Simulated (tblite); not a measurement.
**Frequency calculation, with input and output: C$_{4}$H$_{13}$BOSi$_{2}$**

The run: frequency calculation of C$_{4}$H$_{13}$BOSi$_{2}$, SMILES CBC1([SiH2]O[SiH3])CC1. Method and program: GFN2-xTB harmonic vibrations, gas phase (tblite 0.8.0).

It belongs to a series of runs on one base structure; here: S replaced by O.

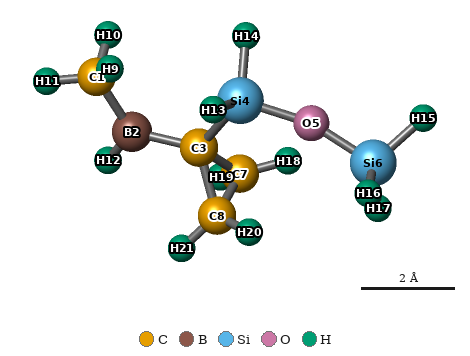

Fig. 1: The structure as given in the input (ball-and-stick view, seen at a tilt; atoms are numbered from 1 in the order of the input).

Input file:
```
{"job": {"kind": "ir", "xc": "GFN2-xTB", "basis": "xTB"}, "charge": 0, "multiplicity": 1}
C     -2.873481     1.154309     0.671537
B     -2.199044    -0.216003     0.295516
C     -0.668441    -0.329127     0.093031
Si     0.439203     1.190511     0.285379
O      1.968305     0.814908    -0.113424
Si     3.446543     0.167014    -0.175214
C     -0.198685    -1.350112    -0.944099
C     -0.027044    -1.660819     0.487111
H     -2.238167     1.795838     1.276930
H     -3.065000     1.701289    -0.252717
H     -3.834017     1.050231     1.171319
H     -2.872836    -1.164994     0.125865
H      0.485725     1.644548     1.678546
H      0.087471     2.247796    -0.663726
H      4.187141     1.003094    -1.115469
H      4.011291     0.196726     1.173506
H      3.314398    -1.211352    -0.653332
H      0.676427    -1.096831    -1.524035
H     -0.954325    -1.882023    -1.503848
H      0.968338    -1.626914     0.906478
H     -0.662721    -2.411146     0.934877
```

The first line tells a small driver script what to run in tblite; the rest is the geometry in Å.

Machine: 1 CPU thread, shared host.

Command:
```bash
OMP_NUM_THREADS=1 python <driver script> task.json out
```

What the program printed:
```
mode    cm-1     km/mol
  1     -29.2      0.10
  2      29.5      2.02
  3      42.5      1.10
  4      61.3      0.89
  5      69.5      0.53
  6      71.7      2.48
  7     140.0      3.90
  8     176.8      2.62
  9     247.0      0.07
 10     277.5      0.17
 11     309.8      5.47
 12     374.3      0.22
 13     518.1     40.54
 14     527.6     43.08
 15     578.5      2.58
 16     586.9     15.11
 17     602.9     51.22
 18     613.9     51.58
 19     639.9     42.89
 20     752.4    227.77
 21     763.3    433.28
 22     771.8    325.68
 23     789.6    238.45
 24     797.7     46.52
 25     827.9    264.75
 26     840.8    128.46
 27     843.8     25.41
 28     880.7     32.87
 29     929.6     19.83
 30     945.3      1.84
 31     998.1      3.76
 32    1015.7     58.92
 33    1055.3      0.39
 34    1066.6      0.75
 35    1105.9    690.34
 36    1145.2     81.12
 37    1152.2      0.24
 38    1235.4    152.97
 39    1328.9     61.49
 40    1385.2     32.82
 41    1442.0      0.01
 42    1482.6      2.14
 43    1483.5      5.93
 44    1497.0      0.72
 45    2221.0    204.10
 46    2230.6    431.44
 47    2250.5    175.47
 48    2257.9    452.14
 49    2282.7    212.22
 50    2583.9    167.62
 51    2991.7     22.97
 52    3031.0     47.60
 53    3039.0     31.45
 54    3069.5      6.65
 55    3072.8     26.02
 56    3077.9     34.72
 57    3090.1     72.30
```

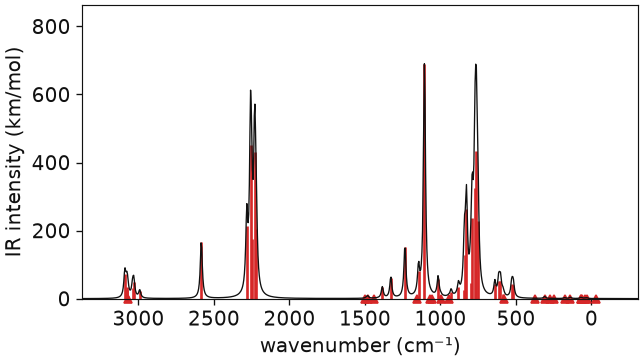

Fig. 2: Harmonic infrared spectrum, unscaled: sticks (degenerate modes added up, dark ones marked on the axis) with a Lorentzian envelope of 16 cm⁻¹ full width, scaled to the tallest stick; imaginary modes are drawn at negative wavenumbers. 57 modes from 29i to 3090 cm⁻¹, 1 imaginary beyond 8i (29i cm⁻¹): not a clean minimum; so soft a mode can be a shallow saddle, an incomplete relaxation or noise of the force constants. The strongest line is at 1106 cm⁻¹ (690 km/mol).

Results in brief:

```csv
quantity,value
outcome,converged
total energy,−653.8679 eV
zero-point energy,96.6430 kcal/mol
wall time,0.79 s
peak memory,0.18 GiB
```

Hardware used: one thread of Arm Neoverse V2. The machine was shared with other jobs.
